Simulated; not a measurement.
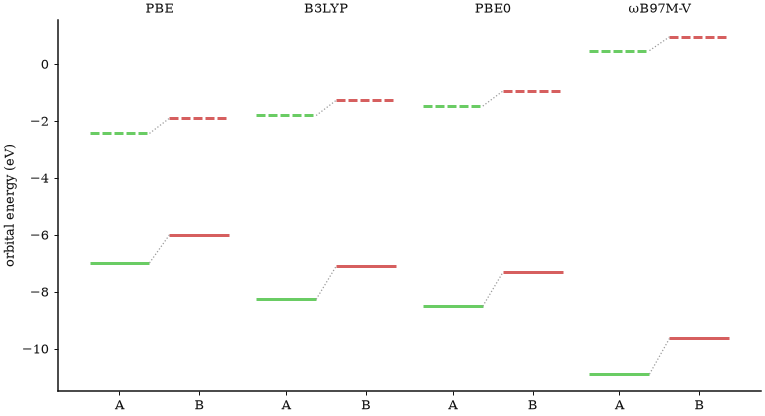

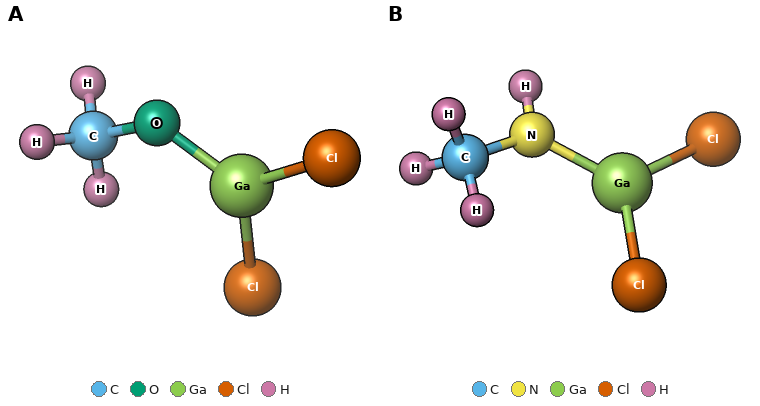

One change: A, CH₃Cl₂GaO (SMILES C[O][Ga]([Cl])[Cl]), becomes B, CH₄Cl₂GaN (SMILES C[NH][Ga]([Cl])[Cl]). CH₃O (bound through O) on Ga is replaced by CH₄N (bound through N). HOMO (solid) and LUMO (dashed) computed in def2-TZVPP at PBE0-D4/def2-TZVP geometries, both minima by their frequencies, gas phase. Empty levels above zero depend strongly on the basis.

What does the change do to HOMO and LUMO?

PBE: the HOMO rises by 0.99 eV, the LUMO rises by 0.53 eV, and the separation goes from 4.55 to 4.09 eV. B3LYP: the HOMO rises by 1.16 eV, the LUMO rises by 0.53 eV, and the separation goes from 6.46 to 5.83 eV. PBE0: the HOMO rises by 1.18 eV, the LUMO rises by 0.53 eV, and the separation goes from 7.03 to 6.37 eV. ωB97M-V: the HOMO rises by 1.25 eV, the LUMO rises by 0.48 eV, and the separation goes from 11.36 to 10.59 eV.

Do the functionals agree on the effect?

They agree on the direction for both levels; the HOMO shift lies between 0.99 and 1.25 eV and the LUMO shift between 0.48 and 0.53 eV, while the separations themselves differ by up to 6.8 eV between functionals.

Known limits of this run: one conformer of each flexible molecule.
